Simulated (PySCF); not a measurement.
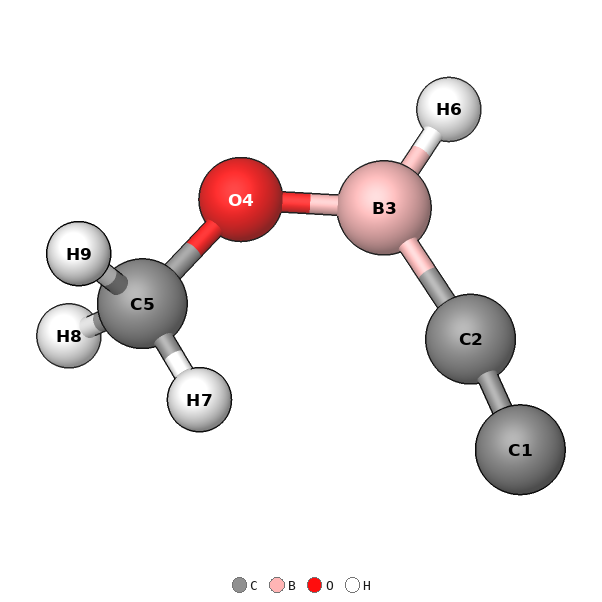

Charge 0, doublet. The computed structure is the end point of a GFN2-xTB optimisation. No frequency run is at hand to confirm it as a minimum. Computed with UKS B3LYP, pcH-1 on B C H O, non-relativistic (PySCF 2.14.0). Fermi-contact and spin-dipolar terms alone, no spin-orbit part.

> Which nucleus has the largest dipolar (anisotropic) hyperfine coupling?

13C at C1: principal values −63.0, −54.9, 118.0 MHz.

List the isotropic and dipolar parts for the nuclei with the largest dipolar parts, one of each equivalent set.

```
atom  isotope  a_iso (MHz)   dipolar part (MHz)
  C1      13C        784.4  −63.0, −54.9, 118.0
  C2      13C         88.6   −32.8, −26.0, 58.7
  B3      11B         −1.0      −3.8, −2.7, 6.6
  H7       1H          2.1      −2.3, −2.3, 4.6
  O4      17O         −2.2      −2.5, −0.5, 3.0
  H6       1H         39.2      −2.2, −0.1, 2.3
  H8       1H         −0.5      −0.7, −0.7, 1.4
  C5      13C         −0.2       −0.5, 0.1, 0.3
```

The geometry is semi-empirical. Around B such bond lengths and angles can be off by a tenth of an ångström or more and by several degrees, and values that hang on the shape move with them.

Time and hardware: the PySCF run behind this (9 atoms in its input) needed 18 s of wall time on one thread of Arm Neoverse V1, with a peak memory of 0.58 GiB. The host was shared with other jobs, which can slow a run.
